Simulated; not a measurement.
## Mg(0001) + 1 layer Sc(0001) / 5.0 Å vacuum / Mg(0001): current against voltage

What do a few layers of another metal do to the tunnel current? Case: Mg(0001) + 1 layer Sc(0001) / 5.0 Å vacuum / Mg(0001).

Method: plane-wave DFT, PBE, PAW files; density and current solved under bias between two reservoirs (Landauer), atoms on ideal sites; PAW set soft_1.

## (1) Set-up

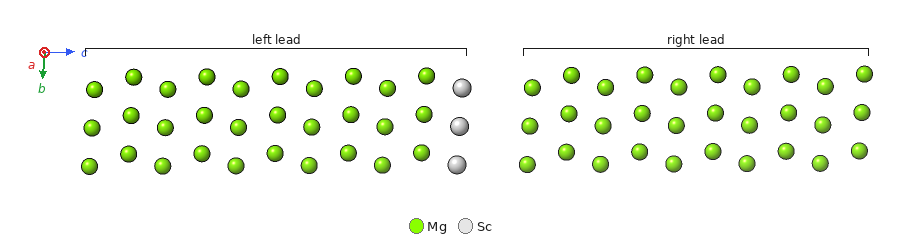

The cell as given, from the side, with the c axis across the page (magnesium green, scandium white). 1×3×1 cells are drawn.

The cell holds 21 atoms: 20 Mg and 1 Sc. Its edges and angles: a = 3.209 Å, b = 3.209 Å, c = 68.596 Å, α = 90.0°, β = 90.0°, γ = 120.0°. It derives from Mg and Sc. Regions: left lead, 11 atoms (10 Mg and 1 Sc); right lead, 10 atoms (10 Mg). Vacuum lies along c.

## (2) The bias sweep

The density is solved on a 7×7 mesh with one point along the slab's normal, since vacuum closes the cell; the transmission takes a finer 16×16 mesh, because tunnelling weighs small parts of the zone. The current is taken at 300 K, and the energy step of 0.036 eV resolves that Fermi function; the density is filled with the wider smearing of 0.1 eV, which the coarser mesh needs. The outer part of each lead acts as a reservoir. Both signs of the bias are run because the two electrodes differ.

input.yaml

```yaml
crystal:
  lattice:
    - [3.20927, 0.0, 0.0]
    - [-1.604635, 2.7793093476, 0.0]
    - [0.0, 0.0, 68.5955082103]
  atoms:
    - { symbol: Mg, position: [0.3333333333, 0.6666666667, 0.1020474982] }
    - { symbol: Mg, position: [0.6666666667, 0.3333333333, 0.1400261511] }
    - { symbol: Mg, position: [0.3333333333, 0.6666666667, 0.1780048041] }
    - { symbol: Mg, position: [0.6666666667, 0.3333333333, 0.215983457] }
    - { symbol: Mg, position: [0.3333333333, 0.6666666667, 0.25396211] }
    - { symbol: Mg, position: [0.6666666667, 0.3333333333, 0.2919407629] }
    - { symbol: Mg, position: [0.3333333333, 0.6666666667, 0.3299194159] }
    - { symbol: Mg, position: [0.6666666667, 0.3333333333, 0.3678980688] }
    - { symbol: Mg, position: [0.3333333333, 0.6666666667, 0.4058767218] }
    - { symbol: Mg, position: [0.6666666667, 0.3333333333, 0.4438553747] }
    - { symbol: Sc, position: [0.3333333333, 0.6666666667, 0.4832535552] }
    - { symbol: Mg, position: [0.3333333333, 0.6666666667, 0.5561446253] }
    - { symbol: Mg, position: [0.6666666667, 0.3333333333, 0.5941232782] }
    - { symbol: Mg, position: [0.3333333333, 0.6666666667, 0.6321019312] }
    - { symbol: Mg, position: [0.6666666667, 0.3333333333, 0.6700805841] }
    - { symbol: Mg, position: [0.3333333333, 0.6666666667, 0.7080592371] }
    - { symbol: Mg, position: [0.6666666667, 0.3333333333, 0.74603789] }
    - { symbol: Mg, position: [0.3333333333, 0.6666666667, 0.784016543] }
    - { symbol: Mg, position: [0.6666666667, 0.3333333333, 0.8219951959] }
    - { symbol: Mg, position: [0.3333333333, 0.6666666667, 0.8599738489] }
    - { symbol: Mg, position: [0.6666666667, 0.3333333333, 0.8979525018] }
kpoints:
  mp_grid: { grid: [7, 7, 1] }
hamiltonian:
  xc: pbe
  pseudopotentials: { kind: paw, paw: { folder: soft_1 } }
scf:
  occupations: { method: fermi_dirac, width: 0.1 }
  max_iter: 80
output:
  current_voltage:
    leads: [[4, 6], [15, 17]]
    bias: [0.5, -0.5, 1.0, -1.0]
    kmesh: [16, 16]
    de: 0.036
    electrode_ends: [10, 11]
  write_potential: true
  write_density: true
  volumetric_format: npy
  elf: true
```

Launch:

```console
dft run input.yaml --threads 4 --pin off --max-ram 15360MiB --backend cpu --events-out ev --progress --plain --runs-dir out
```

Numbers of over 12 decimals in the logs are rounded to 6 here.

What it wrote:

```text
Engine: dft, aarch64-unknown-linux-gnu
Pseudopotentials: kind: paw
Pseudopotential: Mg, paw, valence charge 10, recommended cutoff 420 eV (normal), soft_1/Mg.paw
Pseudopotential: Sc, paw, valence charge 11, recommended cutoff 420 eV (normal), soft_1/Sc.paw
Functional definition: PBE
  parameter kappa = 0.804
  parameter beta = 0.066725
  exchange = pbe_x(kappa = kappa, mu = beta*pi^2/3)
  correlation = pbe_c(beta = beta)
Crystal: 21 atoms, lattice volume = 611.841 Å³
Basis set: ecut = 420 eV, 12157 PW (Γ)
Bands: 127, of which v1, the nominal top of the filled ones, is band 106 counted from 1 (105 counted from 0)
Symmetry: 6 space group operations
Space group: P3m1 (ITA 156), of the structure as read, at distance tolerance 8.5e-5 Å
k-points: 8 of 49 (time reversal used)
Non-local potential: Mg, projectors of the file, l = 0: 3, l = 1: 2, l = 2: 1
Non-local potential: Sc, projectors of the file, l = 0: 3, l = 1: 2, l = 2: 3, l = 3: 1
PAW form: soft (Blöchl's): semilocal exchange-correlation on the pseudo side does not see the compensation charge
PAW one-centre angular grid: Mg, 110 points (default); XC on 64 Gauss nodes
PAW one-centre angular grid: Sc, 590 points (default); XC on 64 Gauss nodes
Initial wavefunctions: pseudopotential atomic-orbital guess
Functional: x = pbe(κ = 0.804, μ = 0.219515), c = pbe(β = 0.066725)
SCF iter   1: F=—  HF=-40612.799956 eV  |F-HF|=—  |Δ(HF+E_count)|=         —  Δρ=3.13e-2  dr2=3.91e2  ethr=3.10e-3  ⟨swp⟩=10.0  Hψ=4550  notcnv=0  defer=9
preconditioner: auto → LDOS  [metal: Δε(μ)=0.016 eV  Ē_g=4.540 eV  σ=0.100 eV  W_gap=0.04  n_scr=90 (ndim 8)  ℏωp=9.8 eV  f_vac=0.166  D(μ)=9.84/eV (n_scr^D=36)  β→1.0]
SCF iter   2: F=—  HF=-40610.596884 eV  |F-HF|=—  |Δ(HF+E_count)|=    2.20e0  Δρ=9.72e-3  dr2=5.94e0  ethr=3.10e-3  ⟨swp⟩=2.8  Hψ=1560  notcnv=0  defer=12
SCF iter   3: F=—  HF=-40610.609992 eV  |F-HF|=—  |Δ(HF+E_count)|=   1.31e-2  Δρ=2.91e-3  dr2=1.64e-1  ethr=2.81e-3  ⟨swp⟩=2.1  Hψ=1479  notcnv=0  defer=12
SCF iter   4: F=—  HF=-40610.591189 eV  |F-HF|=—  |Δ(HF+E_count)|=   1.88e-2  Δρ=7.10e-4  dr2=2.50e-2  ethr=7.77e-5  ⟨swp⟩=2.0  Hψ=1856  notcnv=0  defer=12
SCF iter   5: F=—  HF=-40610.592298 eV  |F-HF|=—  |Δ(HF+E_count)|=   1.11e-3  Δρ=2.28e-4  dr2=1.59e-3  ethr=1.18e-5  ⟨swp⟩=2.0  Hψ=1173  notcnv=0  defer=12
SCF iter   6: F=—  HF=-40610.592287 eV  |F-HF|=—  |Δ(HF+E_count)|=   1.18e-5  Δρ=9.75e-5  dr2=2.76e-4  ethr=7.52e-7  ⟨swp⟩=2.0  Hψ=1183  notcnv=0  defer=12
SCF iter   7: F=—  HF=-40610.592290 eV  |F-HF|=—  |Δ(HF+E_count)|=   3.68e-6  Δρ=2.40e-5  dr2=1.35e-5  ethr=1.31e-7  ⟨swp⟩=2.0  Hψ=1207  notcnv=0  defer=12
SCF iter   8: F=—  HF=-40610.592180 eV  |F-HF|=—  |Δ(HF+E_count)|=   1.11e-4  Δρ=8.28e-6  dr2=3.26e-6  ethr=6.38e-9  ⟨swp⟩=2.1  Hψ=1261  notcnv=0  defer=12
SCF iter   9: F=—  HF=-40610.592180 eV  |F-HF|=—  |Δ(HF+E_count)|=   1.12e-7  Δρ=1.79e-6  dr2=3.68e-7  ethr=1.54e-9  ⟨swp⟩=2.0  Hψ=1211  notcnv=0  defer=12
SCF iter  10: F=-40610.592180 eV  HF=-40610.592180 eV  |F-HF|=4.81e-9  |Δ(HF+E_count)|=   8.32e-9  Δρ=6.02e-7  dr2=6.18e-9  ethr=4.74e-11  ⟨swp⟩=12.6  Hψ=3212  notcnv=0
SCF 1 converged in 10 iterations: F = -40610.592180 eV  dr2 = 6.18e-9
[...]
bias +0 V, iteration  1: dr2 2.93e-2 eV, mean Fermi level 3.9203 eV
bias +0 V, iteration  2: dr2 5.60e-4 eV, mean Fermi level 3.9243 eV
bias +0 V, iteration  3: dr2 1.78e-4 eV, mean Fermi level 3.9244 eV
bias +0 V, iteration  4: dr2 4.95e-6 eV, mean Fermi level 3.9248 eV
bias +0 V, iteration  5: dr2 3.63e-7 eV, mean Fermi level 3.9250 eV
bias +0 V, iteration  6: dr2 1.20e-8 eV, mean Fermi level 3.9250 eV
bias +0.5 V, iteration  1: dr2 7.06e1 eV, mean Fermi level 3.8642 eV
bias +0.5 V, iteration  2: dr2 4.60e0 eV, mean Fermi level 3.9162 eV
bias +0.5 V, iteration  3: dr2 7.49e-2 eV, mean Fermi level 3.9194 eV
bias +0.5 V, iteration  4: dr2 4.95e-3 eV, mean Fermi level 3.9202 eV
bias +0.5 V, iteration  5: dr2 1.90e-3 eV, mean Fermi level 3.9205 eV
bias +0.5 V, iteration  6: dr2 1.84e-4 eV, mean Fermi level 3.9204 eV
bias +0.5 V, iteration  7: dr2 1.03e-6 eV, mean Fermi level 3.9204 eV
bias +0.5 V, iteration  8: dr2 1.94e-7 eV, mean Fermi level 3.9204 eV
[...]
bias -1 V, iteration  5: dr2 5.04e-4 eV, mean Fermi level 3.9214 eV
bias -1 V, iteration  6: dr2 5.65e-5 eV, mean Fermi level 3.9216 eV
bias -1 V, iteration  7: dr2 1.06e-5 eV, mean Fermi level 3.9215 eV
bias -1 V, iteration  8: dr2 2.63e-7 eV, mean Fermi level 3.9215 eV
bias -1 V, iteration  9: dr2 1.47e-8 eV, mean Fermi level 3.9215 eV
transmission: 132 of 1320 steps passed
transmission: 264 of 1320 steps passed
[...]
transmission: 1320 of 1320 steps passed
WARN: The output density's exchange-correlation potential varies sharply where the density is thin. Do not read a vacuum level from v_tot or v_xc, or from such a field of the output density. On a cell that repeats whose density bears no net charge and no dipole along the vacuum's axis use v_es (v_loc + v_h of the components); under efield.dipole_correction with no amplitude use v_es + v_field, which holds any externa [...]
SCF converged after 10 iterations
Free energy (F): -40610.592180 eV
Harris-Foulkes:  -40610.592180 eV  (|F-HF|=4.81e-9)
Internal energy: -40610.228952 eV  (E = F + TS)
E sigma→0 (E₀):  -40610.410566 eV
Entropy (-TS):   -0.363228 eV (-17.297 meV/atom)
Fermi energy:    3.919715 eV
--- Per-component energies (eV) ---
  E_band       = -7744.213276
  E_kinetic    = 1584.051225
  E_local      = -157037.609537  (includes V_loc(G=0)·N_el)
  E_nonlocal   = 4055.022878
  E_hartree    = 72741.533712
  E_xc         = -599.712184
  E_vxc        = -768.105128  (∫ρ·V_xc dr)
  E_paw        = -7019.889462  (= ΣΔE_a)
  E_vpaw       = -1060.651662  (= ΣTr[D̂ρ^β])
  E_aug_tail   = -0.002886  (compensation charges beyond the density's cutoff)
  E_ewald      = 45666.377302
  E_smearing   = -0.363228  (= −TS)
  E_closure    = -0.000000  (closes the sum)
  Σ components = -40610.592180   (vs F -40610.592180, Δ=0.00e0)
--- Band table (eV; the first three rows and the last of 8) ---
  k-point 0: bands = [... 102 lower, 1.0955, 1.7719, 1.9344, 2.4463, 2.5915, 3.5059, 3.6562, 4.1736, ... 17 higher]
  k-point 1: bands = [... 102 lower, 1.4903, 2.1467, 2.3129, 2.7992, 2.9473, 3.8352, 4.0057, 4.4252, ... 17 higher]
  k-point 2: bands = [... 102 lower, 2.5989, 3.1808, 3.3644, 3.7788, 3.9679, 4.3568, 4.6084, 4.9919, ... 17 higher]
  k-point 7: bands = [... 102 lower, 4.1796, 4.2425, 4.2638, 4.2717, 4.2855, 4.2877, 4.3143, 4.4077, ... 17 higher]
--- Current–voltage curve ---
  leads      : [4, 6] from 7.00 to 30.45 and [15, 17] from 38.15 to 61.60 Å, reservoirs outside 21.92 and 46.68
  electrodes : end at 33.15 and 38.15 Å
  density    : 174 bands, filled at a thermal energy of 1.000e-1 eV; current at 300 K
  bias (V)   current (A)   every other point   every other energy   edges, levels   drop (V)   electrons moved   misfit (meV)   iterations
        +0      0.0000e0            0.0000e0             0.0000e0        0.0000e0     +0.000            0.00e0           61.2   6
      +0.5     4.6878e-6           5.0159e-6            4.6876e-6       4.7895e-9     +0.448           8.95e-3           47.4   9
      -0.5    -4.2722e-6          -4.9219e-6           -4.2742e-6       4.2467e-9     -0.439          -2.25e-3           71.4   8
        +1     1.0919e-5           1.0812e-5            1.0926e-5      4.4107e-10     +0.870           1.91e-2           58.7   10
        -1    -9.9048e-6          -1.0985e-5           -9.9338e-6       1.2546e-9     -0.880          -2.95e-4           71.2   9
  At 0 V the conductance is 1.1475e-5 S, 1.2866e14 S/m².
```

It took 12 min on 4 threads of Arm Neoverse V1, shared host; peak memory 2.6 GiB; 38 min of CPU time.

This step gave:

- free energy: -40610.5922 eV
- energy at zero smearing: -40610.4106 eV
- Fermi energy: 3.920 eV
- conductance at 0 V: 1.29e14 S/m²
- conductance at 0 V per cell: 0.1481 G₀
- current at 0.5 V: 4.69e-6 A
- voltage drop at 0.5 V: 0.4478 V
- current at -0.5 V: -4.27e-6 A
- voltage drop at -0.5 V: -0.4393 V
- current at 1 V: 1.09e-5 A
- voltage drop at 1 V: 0.8703 V
- current at -1 V: -9.90e-6 A
- voltage drop at -1 V: -0.8800 V
- cell area: 8.920 Å²
- I/V at the lowest positive bias, per cell: 0.1210 G₀

Cell area 8.920 Å². Table of current through one cell, I by bias:

| bias (V) | current through one cell, I (μA) |
| --- | --- |
| -1.000 | -9.90 |
| -0.500 | -4.27 |
| 0.000 | 0 |
| 0.500 | 4.69 |
| 1.000 | 10.9 |

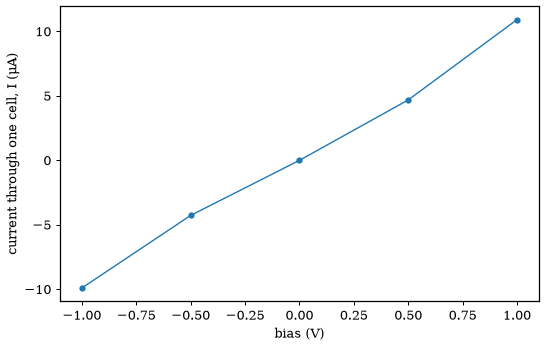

Current through one cell, I against bias.

Curves for up to five of the biases; the window between the two Fermi levels is ±V/2. Transmission per spin, zone mean against energy, zero at the mean Fermi level; read off at these points:

| energy (eV) | 0 V | 0.5 V | -0.5 V | 1 V | -1 V |
| --- | --- | --- | --- | --- | --- |
| -0.70 | - | - | - | 0.0872 | 0.0702 |
| -0.60 | - | - | - | 0.104 | 0.0810 |
| -0.50 | - | 0.110 | 0.0974 | 0.119 | 0.101 |
| -0.40 | - | 0.122 | 0.113 | 0.121 | 0.0871 |
| -0.30 | - | 0.135 | 0.108 | 0.132 | 0.0916 |
| -0.20 | 0.125 | 0.137 | 0.0972 | 0.122 | 0.0638 |
| -0.10 | 0.136 | 0.117 | 0.0993 | 0.138 | 0.0676 |
| 0.00 | 0.147 | 0.101 | 0.0959 | 0.100 | 0.0888 |
| 0.10 | 0.182 | 0.117 | 0.123 | 0.123 | 0.127 |
| 0.20 | 0.191 | 0.115 | 0.115 | 0.138 | 0.152 |
| 0.30 | - | 0.151 | 0.160 | 0.163 | 0.217 |
| 0.40 | - | 0.228 | 0.328 | 0.178 | 0.194 |
| 0.50 | - | 0.328 | 0.259 | 0.237 | 0.284 |
| 0.60 | - | - | - | 0.261 | 0.201 |
| 0.70 | - | - | - | 0.350 | 0.186 |
| 0.76 | - | - | - | 0.388 | 0.145 |

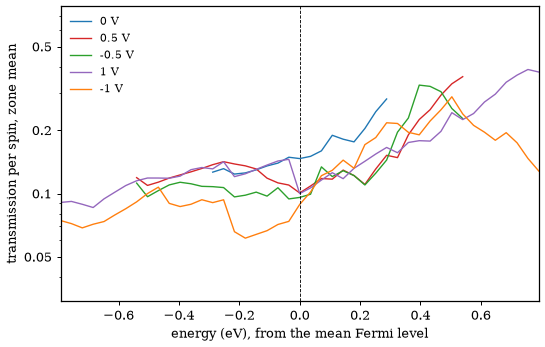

Transmission per spin, zone mean against energy.

Table of open channels of the leads at 0 V, zone mean by energy, zero at the Fermi level:

| energy (eV) | channels left | channels right |
| --- | --- | --- |
| -0.288 | 0.824 | 0.848 |
| -0.252 | 0.871 | 0.824 |
| -0.216 | 0.871 | 0.871 |
| -0.180 | 0.895 | 0.895 |
| -0.144 | 0.941 | 0.941 |
| -0.108 | 0.941 | 0.941 |
| -0.072 | 0.941 | 0.941 |
| -0.036 | 1.04 | 0.941 |
| 0.000 | 0.918 | 0.918 |
| 0.036 | 1.06 | 1.06 |
| 0.072 | 1.06 | 1.06 |
| 0.108 | 0.965 | 0.965 |
| 0.144 | 0.988 | 0.941 |
| 0.180 | 1.06 | 1.08 |
| 0.216 | 1.01 | 1.01 |
| 0.252 | 1.01 | 1.01 |
| 0.288 | 1.06 | 0.965 |

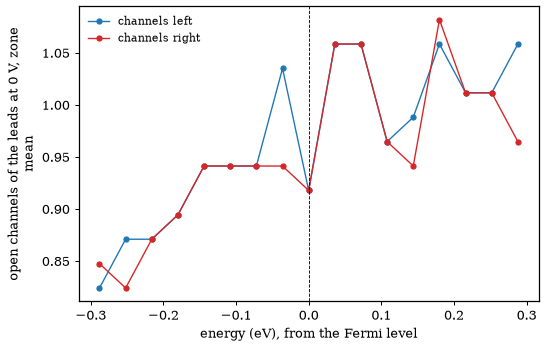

Open channels of the leads at 0 V, zone mean, plotted against energy.

The Hartree potential energy less that at 0 V, planar mean (0.5 V) oscillates, so the rows of the table below give means over windows of 10 Å about each position, cut where the curve ends. Its maxima inside the range that stand out by 2 % of the span (Å: eV): 6.2: 0.252, 29.5: 0.214, 33.9: 0.188, 40.2: -0.214. Its minima: 28.2: 0.197, 33.2: 0.131, 39.0: -0.226, 60.4: -0.260.

Table of Hartree potential energy less that at 0 V, planar mean by z; means over each step:

| z (Å) | 0.5 V (eV) | -0.5 V (eV) | 1 V (eV) | -1 V (eV) |
| --- | --- | --- | --- | --- |
| 0 | 0.119 | -0.133 | 0.234 | -0.264 |
| 10 | 0.246 | -0.255 | 0.485 | -0.507 |
| 20 | 0.226 | -0.228 | 0.438 | -0.454 |
| 30 | 0.189 | -0.154 | 0.377 | -0.307 |
| 40 | -0.201 | 0.210 | -0.380 | 0.422 |
| 50 | -0.235 | 0.227 | -0.466 | 0.453 |
| 60 | -0.249 | 0.238 | -0.502 | 0.470 |

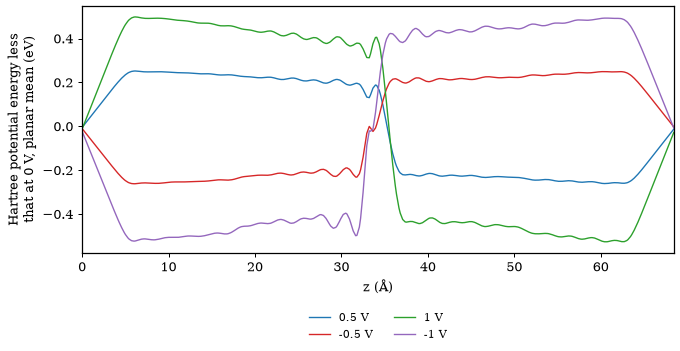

Hartree potential energy less that at 0 V, planar mean against z.

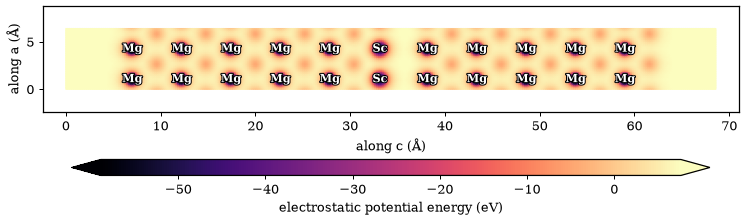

Electrostatic potential energy in the ca plane at fractional y = 0.667, with atoms of Mg and Sc within 0.2 Å of it. With pseudopotentials it is smooth inside the atoms' cores, unlike the true potential.

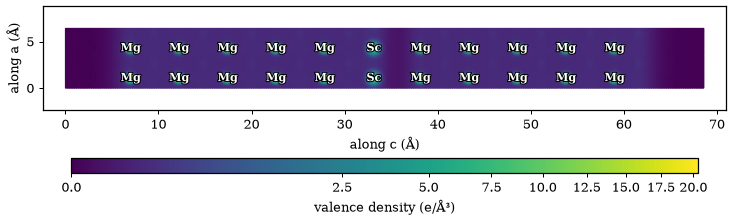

Valence density in the ca plane at fractional y = 0.667, with atoms of Mg and Sc within 0.2 Å of it. It is the smooth field of the valence electrons, not physical close to the nuclei. The colour scale is stretched toward low values.

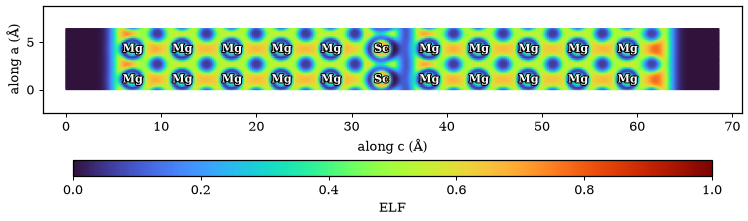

ELF in the ca plane at fractional y = 0.667, with atoms of Mg and Sc within 0.2 Å of it. It is the smooth field of the valence electrons, not physical close to the nuclei.

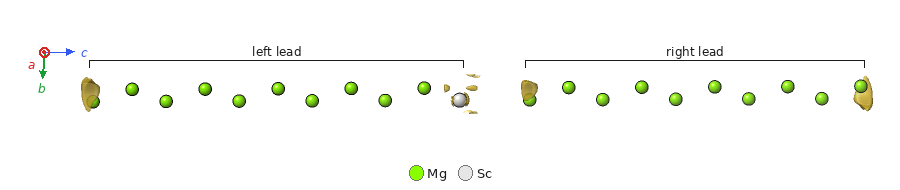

Surface of ELF = 0.7.

The biased cycles converged, and the potential of a lead differs from one period to the next by at most 71 meV, more than the few hundredths of an eV wanted.

By hand: at 1 V the transmission averages 0.139 per spin between −V/2 and V/2, so I ≈ G0 T V = 7.748×10⁻⁵ S × 0.139 × 1 V = 1.1e-5 A, against 1.1e-5 A from the program's sum.

## (3) Slope of the curve

This step: plane-wave DFT, PBE, PAW files; density and current solved under bias between two reservoirs (Landauer), differences of the sweep; PAW set soft_1.

dI/dV by differences against bias:

| bias (V) | dI/dV by differences (G0 a cell) |
| --- | --- |
| -0.750 | 0.145 |
| -0.250 | 0.110 |
| 0.250 | 0.121 |
| 0.750 | 0.161 |

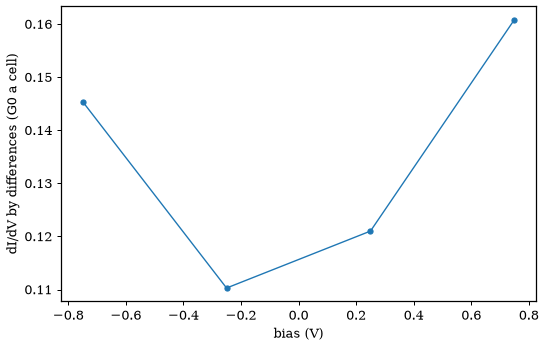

dI/dV by differences against bias.

Rectification, by row:

| \|V\| (V) | I(+V) / \|I(-V)\| |
| --- | --- |
| 0.5 | 1.097 |
| 1 | 1.102 |

## (4) Summary of results

```json
{"conductance at 0 V": "1.3e14 S/m²", "current density at -1 V": "-1.11e14 A/m²", "current density at -0.5 V": "-4.79e13 A/m²", "current density at 0.5 V": "5.26e13 A/m²", "current density at 1 V": "1.22e14 A/m²", "voltage drop at 1 V": "0.870 V"}
```

The junction passes 1.2e14 A/m² at 1 V and has a conductance of 1.3e14 S/m² at 0 V. With 0.15 G0 per surface cell the junction lies between tunnelling and contact. 87.0 % of the bias falls between the cuts in the two leads at 1 V, the rest at the reservoirs. From 0.5 to 1 V in size, I/V changes by a factor of 1.2 on the positive branch (superlinear) and 1.2 on the negative one (superlinear). At ±1 V the two directions differ by 10 % (1.6 % on the half mesh), too little to show a rectification. The leads' potential fails to repeat by up to 71 meV, more than the few hundredths of an eV wanted. On every other k-point the current differs by up to 15 % (at -0.5 V), so the mesh isn't converged. Sc(0001) is compressed by 3.0 % in plane to fit Mg(0001).

[Logs are printed without paths, hosts, clocks, repeated set-up lines and the standing remarks that a program may print on its own settings, such as how far it seeks lower states.]

[Hosts, paths, dates, database ids (printed as entryN), source tags and the programs' standing remarks are cut or masked in the printed files.]
